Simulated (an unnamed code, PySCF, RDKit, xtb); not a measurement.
# Which structure has the formula CPS+?

Task: start from the formula CPS+ (charge +1), draw up candidate structures, narrow them down in stages, and characterise the one that lies lowest at 298.15 K.

The funnel: GFN2-xTB relaxations, single points with a density functional, relaxations at B3LYP-D3(BJ)/def2-SVP, harmonic vibrations, and a last energy at a higher level. All values are calculated.

4 further runs of the same task are left out: 4 set aside as unsound or not needed.

### 1 Candidates

A program enumerates the bonding patterns with one Lewis structure each (two rings at most, one unusual centre or charged pair), with their diastereomers. O–O, O–halogen and N–halogen bonds and N–N–N chains are not drawn. That gives 2 candidates.

```csv
label,SMILES,spin
c233,[C+]#P=S,singlet
c358,[C+]#S#P,singlet
```

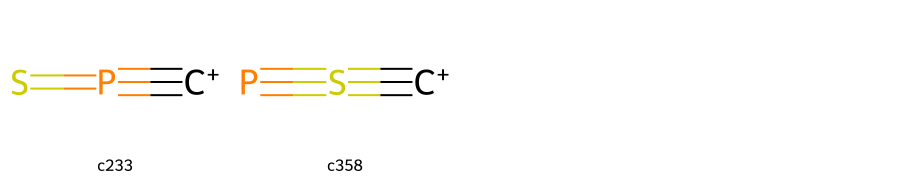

Structural formulas of the candidates.

Candidates are built by distance geometry, with a force field where one applies, in up to four conformers (letters a to d). 2 starts with atoms placed at random are added, to find patterns that the rules miss.

### 2 Search with GFN2-xTB

All 4 starts are relaxed the same way. One of them, c358a (enumerated, embedded by distance geometry and UFF), in full:

Input file start.xyz:

```xyz
3
c358a
C     -2.693353     2.763015    -2.048594
P     -0.637282     1.460601     0.489600
S     -1.727663     2.175610    -0.863260
```

The run is started by

```sh
xtb start.xyz --gfn 2 --opt --chrg 1
```

Log, cut to the lines that bear on the results:

```text
* xtb version 6.7.1
[...]
          :  # basis functions                  24          :
[...]
          :  # electrons                        14          :
[...]
          :  Hamiltonian                  GFN2-xTB          :
[...]
          :  net charge                          1          :
          :  unpaired electrons                  0          :
[...]
   *** convergence criteria satisfied after 16 iterations ***
[...]
   *** GEOMETRY OPTIMIZATION CONVERGED AFTER 34 ITERATIONS ***
[...]
   *** convergence criteria satisfied after 3 iterations ***
[...]
         ::                     SUMMARY                     ::
         :::::::::::::::::::::::::::::::::::::::::::::::::::::
         :: total energy              -7.296929005480 Eh    ::
         :: gradient norm              0.000310758993 Eh/a0 ::
         :: HOMO-LUMO gap              1.199426315739 eV    ::
         ::.................................................::
         :: SCC energy                -7.339452648746 Eh    ::
         :: -> isotropic ES            0.119213949148 Eh    ::
         :: -> anisotropic ES          0.002286367038 Eh    ::
         :: -> anisotropic XC          0.004568106036 Eh    ::
         :: -> dispersion             -0.001959511677 Eh    ::
         :: repulsion energy           0.042523643267 Eh    ::
         :: add. restraining           0.000000000000 Eh    ::
         :: total charge               1.000000000000 e     ::
         :::::::::::::::::::::::::::::::::::::::::::::::::::::
[...]
         7        2.0000           -0.6383638             -17.3708 (HOMO)
         8                         -0.5942856             -16.1713 (LUMO)
[...]
     #   Z          covCN         q      C6AA      α(0)
     1   6 C        1.902    -0.134    34.890     9.540
     2  15 P        1.850     0.594   152.809    23.352
     3  16 S        1.898     0.540   120.955    18.511
[...]
     #   Z sym  total        # sym  WBO       # sym  WBO       # sym  WBO
 ---------------------------------------------------------------------------
     1   6 C    2.862 --     3 S    1.550     2 P    1.311
     2  15 P    2.785 --     3 S    1.474     1 C    1.311
     3  16 S    3.024 --     1 C    1.550     2 P    1.474
 ---------------------------------------------------------------------------
[...]
molecular dipole:
                 x           y           z       tot (Debye)
 q only:       -2.308       4.234      -0.654
   full:       -2.190       4.518      -0.608      12.854
molecular quadrupole (traceless):
[...]
          | TOTAL ENERGY               -7.296929005480 Eh   |
          | GRADIENT NORM               0.000310758993 Eh/α |
          | HOMO-LUMO GAP               1.199426315739 eV   |
           -------------------------------------------------
[...]
```

### 3 What the search left

4 of the 4 relaxations converged; 2 ended on a minimum already found. 2 distinct structures remain:

```
label             start   SMILES after     spin  energy (kcal/mol)           note
 c320            random    [P][C][S] ‡  singlet                0.0               
c233a  drawn and random  [C]1[P][S]1 ‡  singlet               24.5  bonds changed
```

‡ marks the bonded skeleton alone, with all bonds drawn single: no Lewis structure was assigned that passes a check against the bond lengths.

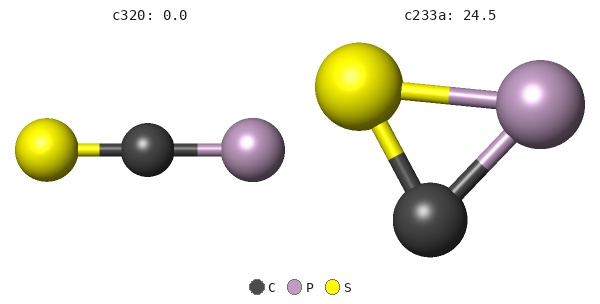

The 2 lowest minima that did not fall apart, with their GFN2-xTB energies in kcal/mol.

### 4 Screening with a density functional

A choice of the minima (the low ones first, few conformers of a pattern, up to a cap) and the lowest that fell apart get a single point at r2SCAN-D4/def2-SVP on the tight-binding geometry, and one at HF/STO-3G for comparison. The lowest singlets are also tried as triplets at the same geometry (label ending in t). The first, c320:

Input file input.yaml:

```yaml
crystal:
  periodic: [false, false, false]
  atoms:
    - symbol: C
      position_ang: [-0.053104, -0.063773, 0.508371]
    - symbol: P
      position_ang: [-1.582359, 0.341837, 0.111191]
    - symbol: S
      position_ang: [1.412883, -0.452524, 0.888888]
basis:
  gaussian: {orbitals: def2-SVP}
hamiltonian: {xc: {name: r2SCAN}, dispersion: d4}
total_charge: 1
scf: {lower_state_search: off}
```

The run is started by

```sh
dft run input.yaml --threads 1 --pin off --max-ram 2610MiB --events-out events.jsonl --progress --plain --runs-dir runs
```

Log, cut to the lines that bear on the results:

```text
Warning: RAYON_NUM_THREADS=1 ignored (pool sized by the plan → 1); use --threads N
Functional definition: r2SCAN
  name "r2SCAN"
[...]
570 factors; their error is unknown
[...]
mean field -21140.26512386 eV, -776.8904139154 hartree, gradient 7.6e-6 eV, S^2 0.000000; 0 other end points of the search recorded, 0 dependent functions left out
reference -21140.26512971 eV, -776.8904141304 hartree; 18, 18 occupied and 32, 32 virtual orbitals, 570 factors
Total energy: -21140.28007191 eV, -776.8909632461 hartree
Checks for a lower state left out: stability, starts, cluster_reference, orbital_swaps, neighbouring_geometries, increment
```

Wall time 9.4 s (1 thread of Intel Xeon at 2.50GHz (Skylake/Cascade Lake), shared host).

Relative energies in kcal/mol, each column from its lowest structure that stays in one piece:

```
 label         SMILES     spin  GFN2-xTB  HF/STO-3G  r2SCAN-D4/def2-SVP
 c320t    [P][C][S] ‡  triplet         –          –                 0.0
  c320    [P][C][S] ‡  singlet       0.0        0.0                25.9
 c233a  [C]1[P][S]1 ‡  singlet      24.5       43.1                55.2
c233at  [C]1[P][S]1 ‡  triplet         –          –                57.6
```

‡ marks the bonded skeleton alone, with all bonds drawn single: no Lewis structure was assigned that passes a check against the bond lengths.

### 5 Refinement at B3LYP-D3(BJ)/def2-SVP

3 candidates are relaxed at B3LYP-D3(BJ)/def2-SVP (chosen among the lowest in one piece, with other spins of them). The first, c320t:

Input file input.yaml:

```yaml
basis:
  gaussian: {orbitals: def2-SVP}
crystal:
  periodic: [false, false, false]
  atoms:
    - symbol: C
      position_ang: [-0.053104, -0.063773, 0.508371]
    - symbol: P
      position_ang: [-1.582359, 0.341837, 0.111191]
    - symbol: S
      position_ang: [1.412883, -0.452524, 0.888888]
total_charge: 1
magnetization: {spin_polarized: true, initial_magnetization: 2}
hamiltonian: {xc: {name: B3LYP}, dispersion: d3bj}
relax: {f_tol: 0.003}
```

The run is started by

```sh
dft run input.yaml --threads 1 --pin off --max-ram 2610MiB --events-out events.jsonl --progress --plain --runs-dir runs
```

Log, cut to the lines that bear on the results:

```text
Warning: RAYON_NUM_THREADS=1 ignored (pool sized by the plan → 1); use --threads N
[...]
Functional definition: B3LYP
  name "B3LYP"
[...]
508 factors; integrals over basis functions are off by at most 1.7e-4 eV
[...]
mean field -21144.34448170 eV, -777.0403275510 hartree, gradient 2.1e-5 eV, S^2 2.042962; 0 other end points of the search recorded, 0 dependent functions left out
[...]
reference -21144.34464850 eV, -777.0403336810 hartree; 19, 17 occupied and 31, 33 virtual orbitals, 508 factors
relax step   1: F+E_penalty+E_count = -21144.49753775 eV  Δ(F+E_penalty+E_count) = +0.000e0 eV  max|allowed force component| = 1.506e0 eV/Å  Δτ_max = 0.0000 Å  (32 SCF iters, accepted)
[...]
relax step   4: F+E_penalty+E_count = -21144.52199949 eV  Δ(F+E_penalty+E_count) = -1.205e-4 eV  max|allowed force component| = 5.361e-2 eV/Å  Δτ_max = 0.0031 Å  (29 SCF iters, accepted)
[...]
relax step   5: F+E_penalty+E_count = -21144.52204203 eV  Δ(F+E_penalty+E_count) = -4.254e-5 eV  max|allowed force component| = 1.529e-4 eV/Å  Δτ_max = 0.0010 Å  (25 SCF iters, accepted)
508 factors; integrals over basis functions are off by at most 2.0e-4 eV
[...]
mean field -21144.36951812 eV, -777.0412476225 hartree, gradient 5.6e-5 eV, S^2 2.040824; 1 other end points of the search recorded, 0 dependent functions left out
[...]
reference -21144.36968473 eV, -777.0412537452 hartree; 19, 17 occupied and 31, 33 virtual orbitals, 508 factors
Total energy: -21144.52220864 eV, -777.0468588956 hartree
Atom 0 at    -0.034756    -0.068623     0.513088 Å, force    -0.000016     0.000055    -0.000153 eV/Å
Atom 1 at    -1.599878     0.346476     0.106664 Å, force     0.000053    -0.000038     0.000085 eV/Å
Atom 2 at     1.412053    -0.452312     0.888697 Å, force    -0.000038    -0.000016     0.000068 eV/Å
Dipole moment:    -0.134412     0.035650    -0.034909 e Å
```

It took 24 s on 1 thread of Intel Xeon at 2.50GHz (Skylake/Cascade Lake), shared host.

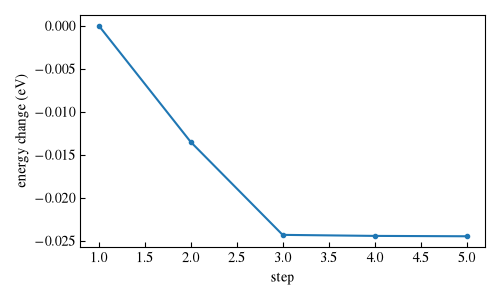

Energy along the run, all evaluated steps.

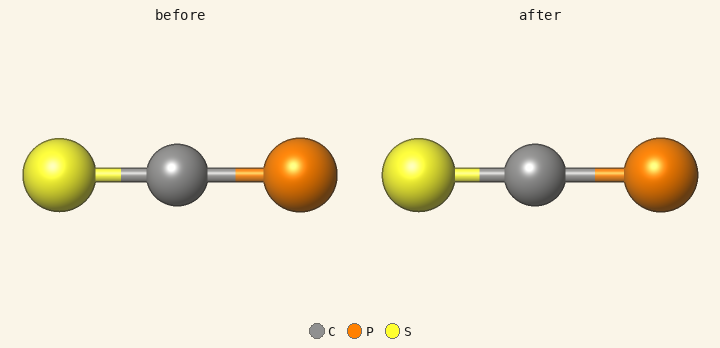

Before and after, at one scale.

After the run. Bond lengths: C1–P2 1.669 Å, C1–S3 1.543 Å. Angles: P2–C1–S3 180.0°.

### 6 Ranking at B3LYP-D3(BJ)/def2-SVP

```
label     spin  r2SCAN-D4/def2-SVP (kcal/mol)  B3LYP-D3(BJ)/def2-SVP, relaxed (kcal/mol)  time
c320t  triplet                            0.0                                        0.0  24 s
 c320  singlet                           25.9                                       21.7  11 s
c233a  singlet                           55.2                                       51.5  11 s
```

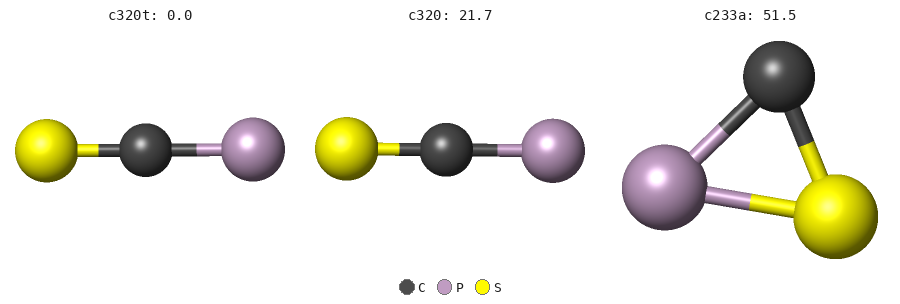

The relaxed structures, with energies at B3LYP-D3(BJ)/def2-SVP in kcal/mol.

### 7 Harmonic analysis of the finalists

The lowest few in one piece go on as finalists. Harmonic vibrations at B3LYP-D3(BJ)/def2-SVP test each finalist and give the zero-point energy and the thermal terms. The first, c320t:

Input file input.yaml:

```yaml
crystal:
  periodic: [false, false, false]
  atoms:
    - {symbol: C, position_ang: [0.000000, 0.000000, -0.042077]}
    - {symbol: P, position_ang: [0.000000, 0.000000, 1.627383]}
    - {symbol: S, position_ang: [0.000000, 0.000000, -1.585306]}
basis:
  gaussian: {orbitals: def2-SVP}
magnetization: {spin_polarized: true, initial_magnetization: 2}
total_charge: 1
phonons: {}
scf: {lower_state_search: off}
hamiltonian: {xc: {name: B3LYP}, dispersion: d3bj}
```

The run is started by

```sh
dft run input.yaml --threads 1 --pin off --max-ram 2610MiB --events-out events.jsonl --progress --plain --runs-dir runs
```

Log, cut to the lines that bear on the results:

```text
Warning: RAYON_NUM_THREADS=1 ignored (pool sized by the plan → 1); use --threads N
[... 2 set-up lines as earlier in the session ...]
[...]
508 factors; integrals over basis functions are off by at most 2.7e-4 eV
[...]
mean field -21144.36951815 eV, -777.0412476234 hartree, gradient 3.5e-7 eV, S^2 2.040824; 0 other end points of the search recorded, 0 dependent functions left out
[...]
reference -21144.36968475 eV, -777.0412537461 hartree; 19, 17 occupied and 31, 33 virtual orbitals, 508 factors
[...]
508 factors; integrals over basis functions are off by at most 2.7e-4 eV
mean field -21144.36950847 eV, -777.0412472679 hartree, gradient 1.9e-6 eV, S^2 2.040825; 0 other end points of the search recorded, 0 dependent functions left out
[...]
reference -21144.36967508 eV, -777.0412533906 hartree; 19, 17 occupied and 31, 33 virtual orbitals, 508 factors
[...]
508 factors; integrals over basis functions are off by at most 2.7e-4 eV
[...]
reference -21144.36945403 eV, -777.0412452674 hartree; 19, 17 occupied and 31, 33 virtual orbitals, 508 factors
[...]
508 factors; integrals over basis functions are off by at most 2.7e-4 eV
mean field -21144.36943758 eV, -777.0412446626 hartree, gradient 2.3e-6 eV, S^2 2.041216; 0 other end points of the search recorded, 0 dependent functions left out
[...]
reference -21144.36960425 eV, -777.0412507878 hartree; 19, 17 occupied and 31, 33 virtual orbitals, 508 factors
Total energy: -21144.52220864 eV, -777.0468588958 hartree
Atom 0 at     0.000000     0.000000    -0.042077 Å, force    -0.000000     0.000000     0.000069 eV/Å
Atom 1 at     0.000000     0.000000     1.627383 Å, force     0.000000    -0.000000    -0.000110 eV/Å
Atom 2 at     0.000000     0.000000    -1.585306 Å, force     0.000000    -0.000000     0.000041 eV/Å
Dipole moment:     0.000000    -0.000000     0.143374 e Å
Vibrations: 288.91 288.91 594.58 1288.60 cm⁻¹, zero-point energy 0.152562 eV
Checks for a lower state left out: stability, starts, cluster_reference, orbital_swaps, neighbouring_geometries, increment
```

It took 46 s on 1 thread of Intel Xeon at 2.50GHz (Skylake/Cascade Lake), shared host.

### 8 Zero-point energy and free-energy terms

At 298.15 K and 1 atm, ideal gas, rigid rotor and harmonic oscillator:

```csv
label,SMILES,spin,point group,lowest mode (cm⁻¹),zero-point (kcal/mol),G − E (kcal/mol)
c320t,[P][C][S] ‡,triplet,C∞v,289,3.5,-12.1
c320,[P][C][S] ‡,singlet,C∞v,231,3.7,-11.3
c233a,[C]1[P][S]1 ‡,singlet,Cs,590,2.9,-13.3
```

‡ marks the bonded skeleton alone, with all bonds drawn single: no Lewis structure was assigned that passes a check against the bond lengths.

### 9 Energies at the top level

Single points at CCSD(T)/def2-TZVPP on the refined geometries decide the order.

c320t, CCSD(T)/def2-TZVPP:

Input file input.yaml:

```yaml
crystal:
  periodic: [false, false, false]
  atoms:
    - {symbol: C, position_ang: [0.000000, 0.000000, -0.042077]}
    - {symbol: P, position_ang: [0.000000, 0.000000, 1.627383]}
    - {symbol: S, position_ang: [0.000000, 0.000000, -1.585306]}
basis:
  gaussian:
    orbitals: def2-TZVPP
total_charge: 1
magnetization:
  spin_polarized: true
  initial_magnetization: 2
correlation:
  method: ccsd_t
  frozen_orbitals: {S: 5, P: 5, C: 1}
scf:
  omitted_lower_state_checks: [cluster_reference]
```

The run is started by

```sh
dft run input.yaml --threads 1 --pin off --max-ram 2610MiB --events-out events.jsonl --progress --plain --runs-dir runs
```

Log, cut to the lines that bear on the results:

```text
Warning: RAYON_NUM_THREADS=1 ignored (pool sized by the plan → 1); use --threads N
Functional definition: HF
  name "HF"
[...]
689 factors; integrals over basis functions are off by at most 1.3e-3 eV
[...]
mean field -21111.86183030 eV, -775.8466121295 hartree, gradient 1.9e-6 eV, S^2 2.440255; 2 other end points of the search recorded, 0 dependent functions left out
11 core orbitals not correlated: weight in the atoms' cores, before any rotation towards them, 1.000 or more for the frozen orbitals, at most 0.000 for the correlated occupied ones
reference -21111.86183030 eV, -775.8466121295 hartree; 8, 6 occupied and 96, 98 virtual orbitals, 689 factors
second order -9.96300539 eV of doubles, -0.00000000 eV of singles
cycle   1  -10.47913203 eV  change   -5.2e-1 eV  update   1.2e-1
[...]
cycle  15  -11.28866403 eV  change    2.8e-6 eV  update   1.3e-6
perturbative correction -0.71893751 eV, -0.0264204663 hartree
Total energy: -21123.86943184 eV, -776.2878833472 hartree
Checks for a lower state left out: cluster_reference
```

Wall time 31 s (1 thread of Intel Xeon at 2.50GHz (Skylake/Cascade Lake), shared host); peak memory 0.62 GiB.

### 10 c320 at CCSD(T)/def2-TZVPP

Input file input.yaml:

```yaml
crystal:
  periodic: [false, false, false]
  atoms:
    - {symbol: C, position_ang: [0.000000, 0.000000, -0.036416]}
    - {symbol: P, position_ang: [0.000000, 0.000000, 1.621827]}
    - {symbol: S, position_ang: [0.000000, 0.000000, -1.585411]}
basis:
  gaussian:
    orbitals: def2-TZVPP
total_charge: 1
correlation:
  method: ccsd_t
  frozen_orbitals: {S: 5, P: 5, C: 1}
```

The run is started by

```sh
dft run input.yaml --threads 1 --pin off --max-ram 2610MiB --events-out events.jsonl --progress --plain --runs-dir runs
```

Log, cut to the lines that bear on the results:

```text
Warning: RAYON_NUM_THREADS=1 ignored (pool sized by the plan → 1); use --threads N
[... 2 set-up lines as earlier in the session ...]
[...]
689 factors; integrals over basis functions are off by at most 1.3e-3 eV
[...]
mean field -21109.94928745 eV, -775.7763274762 hartree, gradient 2.5e-6 eV, S^2 0.000000; 1 other end points of the search recorded, 0 dependent functions left out; unrestricted orbitals would lower it
[...]
unrestricted determinant -21111.23230596 eV, -775.8234775368 hartree, S^2 1.2608
11 core orbitals not correlated: weight in the atoms' cores, before any rotation towards them, 1.000 or more for the frozen orbitals, at most 0.000 for the correlated occupied ones
reference -21109.94928745 eV, -775.7763274762 hartree; 7, 7 occupied and 97, 97 virtual orbitals, 689 factors
second order -11.53522632 eV of doubles, -0.00000000 eV of singles
cycle   1  -11.64993839 eV  change   -1.1e-1 eV  update   1.2e-1
[...]
cycle  14  -12.29062545 eV  change    3.8e-7 eV  update   5.9e-6
perturbative correction -0.85668386 eV, -0.0314825512 hartree
Total energy: -21123.09659676 eV, -776.2594821817 hartree
```

It took 53 s on 1 thread of Intel Xeon at 2.50GHz (Skylake/Cascade Lake), shared host.

The reference is strongly spin-contaminated for c320t (⟨S²⟩ 2.44), so the correlated energies there are unreliable.

For c320, c233a the log finds that unrestricted Hartree-Fock orbitals lie lower, a sign to watch the closed-shell reference there.

### 11 The ranking

Energies in kcal/mol from c320t; G adds the thermal terms to the CCSD(T)/def2-TZVPP energy. The columns left of the relaxed level are at the tight-binding geometries.

```csv
label,SMILES,spin,r2SCAN-D4/def2-SVP,B3LYP-D3(BJ)/def2-SVP,HF/def2-TZVPP,MP2/def2-TZVPP,CCSD(T)/def2-TZVPP,G,share at equilibrium,T1
c320t,[P][C][S] ‡,triplet,0.0,0.0,0.0,0.0,0.0,0.0,100.0 %,0.051
c320,[P][C][S] ‡,singlet,25.9,21.7,44.1,7.8,17.8,18.6,< 0.1 %,0.024
c233a,[C]1[P][S]1 ‡,singlet,55.2,51.5,61.1,23.9,35.3,34.1,< 0.1 %,0.023
```

‡ marks the bonded skeleton alone, with all bonds drawn single: no Lewis structure was assigned that passes a check against the bond lengths.

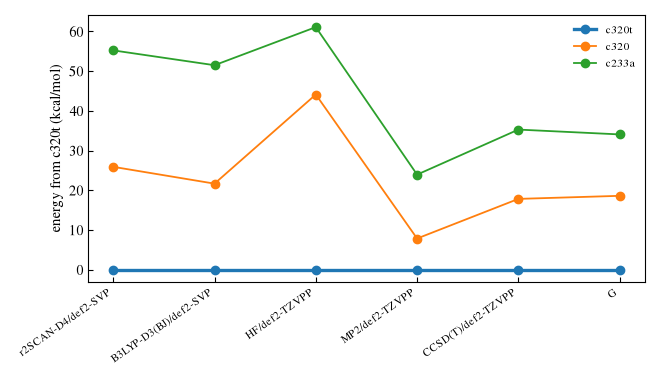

The finalists at each level, measured from c320t.

Lowest found: c320t, `[P][C][S]` ‡, a triplet of point group C∞v. Bond lengths: C1–P2 1.669 Å, C1–S3 1.543 Å. Angles: P2–C1–S3 180.0°.

```xyz
3

C     0.0000    0.0000   -0.0421
P     0.0000    0.0000    1.6274
S     0.0000    0.0000   -1.5853
```

‡ marks the bonded skeleton alone, with all bonds drawn single: no Lewis structure was assigned that passes a check against the bond lengths.

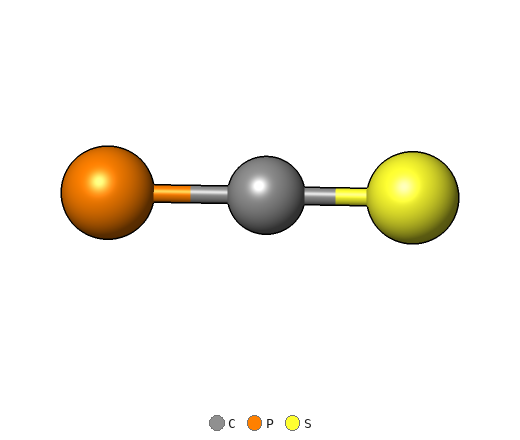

The lowest structure found, seen from a chosen angle (carbon grey, phosphorus orange, sulfur yellow).

### 12 Density, orbitals and dipole (PBE0/def2-TZVPD)

Input file input.yaml:

```yaml
crystal:
  periodic: [false, false, false]
  atoms:
    - {symbol: C, position_ang: [0.000000, 0.000000, -0.042077]}
    - {symbol: P, position_ang: [0.000000, 0.000000, 1.627383]}
    - {symbol: S, position_ang: [0.000000, 0.000000, -1.585306]}
basis:
  gaussian:
    orbitals: def2-TZVPD
magnetization:
  spin_polarized: true
  initial_magnetization: 2
total_charge: 1
output: {forces: true, orbitals: {seedname: orbitals}}
hamiltonian:
  xc: pbe0
```

The run is started by

```sh
dft run input.yaml --threads 1 --pin off --max-ram 2610MiB --events-out events.jsonl --progress --plain --runs-dir runs
```

Log, cut to the lines that bear on the results:

```text
Warning: RAYON_NUM_THREADS=1 ignored (pool sized by the plan → 1); use --threads N
Functional definition: PBE0
  name "PBE0"
[...]
781 factors; their error is unknown
[...]
mean field -21142.91673493 eV, -776.9878588249 hartree, gradient 5.1e-5 eV, S^2 2.062167; 0 other end points of the search recorded, 0 dependent functions left out
[...]
reference -21142.91675919 eV, -776.9878597166 hartree; 19, 17 occupied and 107, 109 virtual orbitals, 781 factors
Total energy: -21142.91675919 eV, -776.9878597166 hartree
Atom 0 at     0.000000     0.000000    -0.042077 Å, force    -0.000000    -0.000000    -0.485866 eV/Å
Atom 1 at     0.000000     0.000000     1.627383 Å, force     0.000000     0.000000    -0.430986 eV/Å
Atom 2 at     0.000000     0.000000    -1.585306 Å, force     0.000000     0.000000     0.916852 eV/Å
Dipole moment:    -0.000000    -0.000000     0.130750 e Å
```

It took 11 s on 1 thread of Intel Xeon at 2.50GHz (Skylake/Cascade Lake), shared host.

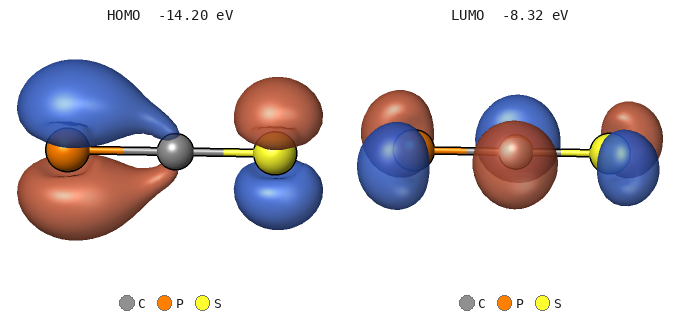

Frontier orbitals of this run (spin up), surfaces at ±0.2 Å^-3/2.

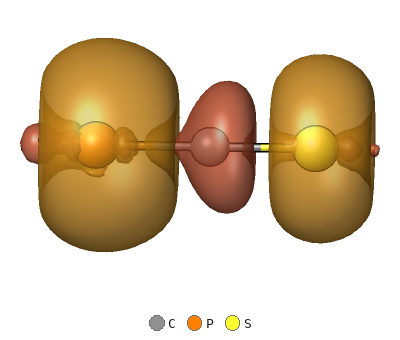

Spin density, surfaces at ±0.03 e/Å³.

(Part 1 of 2 ends here.)
